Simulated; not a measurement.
# Single-point calculation of Ca

System: Ca (Fm-3m, 3 atoms in the cell).
Method: DFT, PBE, plane waves, norm-conserving potentials, spin-orbit coupling.

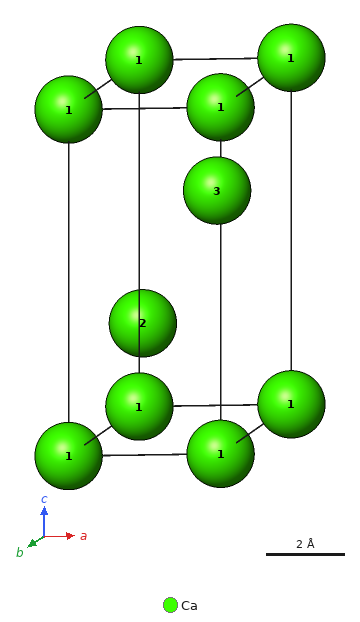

The input geometry (spheres-only view of the cell of the calculation, seen at an oblique angle; atoms are numbered from 1 in the order of the input).

Input:
```yaml
crystal:
  lattice:
    - [0.0, 2.7627070339, -2.7627070339]
    - [-2.7627070339, 0.0, 2.7627070339]
    - [5.5254140678, 5.5254140678, 5.5254140678]
  atoms:
    - { symbol: Ca, position: [0.0, 0.0, 0.0] }
    - { symbol: Ca, position: [0.333333333, 0.666666667, 0.333333333] }
    - { symbol: Ca, position: [0.666666667, 0.333333333, 0.666666667] }
kpoints:
  mp_grid: { grid: [11, 11, 4] }
scf:
  occupations: { method: fermi_dirac, width: 0.1 }
  max_iter: 80
hamiltonian:
  xc: pbe
  pseudopotentials: { kind: nc }
output:
  forces: true
  stress: true
  eigenvalues: true
magnetization:
  spin_polarized: true
  spin_orbit: true
```

Run as:
```bash
dft run input.yaml --threads 2 --pin off --max-ram 5120MiB --backend cpu --events-out ev --progress --plain --runs-dir out
```

The program's output:
```
Error: 2 input errors — fix all and re-run
  1. inconsistent input (magnetization.spin_orbit, magnetization.noncollinear): true requires noncollinear: true — spin–orbit coupling acts on 2-spinor wavefunctions; set both flags
  2. inconsistent input (magnetization.spin_orbit, hamiltonian.pseudopotentials.kind): true requires a fully-relativistic hamiltonian.pseudopotentials.kind (nc_fr or paw_fr), or kind: all_electron without datasets and paw, which then solves Dirac's equation on LAPW. paw_fr resolves this project's PAW files (source: dft) by j as it reads them
```

Outcome:

- outcome: refused by the program
- space group (tolerance 0.01 Å): Fm-3m (225)
- hardware: 2 threads of Intel Xeon @ 2.90GHz (Ice Lake), 16 GiB of memory available, shared host

Diagnosis:

A setting was made wrong on purpose: spin-orbit coupling on scalar files (`magnetization` and `hamiltonian.pseudopotentials`). The program refused the input: “2 input errors — fix all and re-run 1. inconsistent input (magnetization.spin_orbit, magnetization.noncollinear): true requires noncollinear: true — spin–orbit coupling acts on 2-spinor wavefunctions; set both flags 2 …”

The run behind this (3 atoms in its input) lasted 0.03 s of wall time on 2 threads of Intel Xeon Platinum 8375C (Ice Lake). The machine was shared with other jobs. The program was a development build.
